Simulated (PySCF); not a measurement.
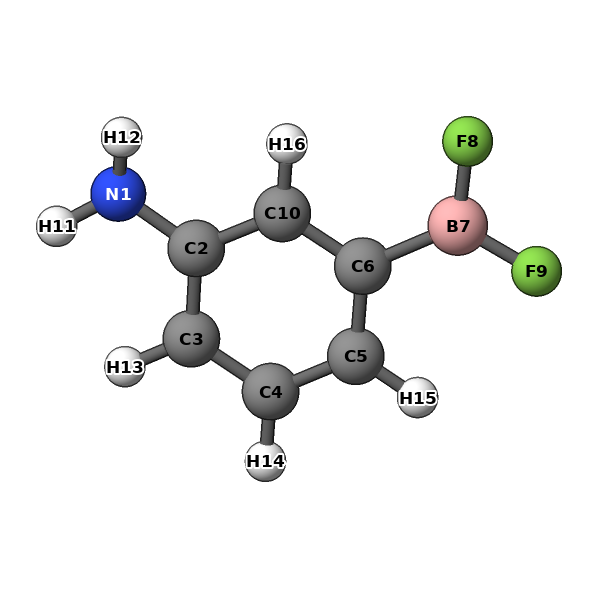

Computed geometry: GFN2-xTB optimisation. No frequency run is at hand to confirm it as a minimum. Level of theory: GIAO PBE0/pcSseg-1 NMR shielding, non-relativistic, gas phase (PySCF 2.14.0). Principal shieldings σ11 ≤ σ22 ≤ σ33, span Ω = σ33 − σ11, skew κ = 3(σiso − σ22)/Ω.

Give the shielding tensors of the F atoms.

```
atom    σ11    σ22    σ33   σiso      Ω      κ
  F8  102.4  309.0  383.8  265.1  281.4  −0.47
  F9  100.4  307.7  383.6  263.9  283.2  −0.46
```

Shieldings and span in ppm.

The geometry is semi-empirical. Around B such bond lengths and angles can be off by a tenth of an ångström or more and by several degrees, and values that hang on the shape move with them.

The PBE0/pcSseg-1 NMR shielding run behind this (16 atoms in its input) took 97 s (wall time) on one thread of Intel Xeon at 2.5 GHz, with a peak memory of 0.87 GiB. The host was shared with other jobs.
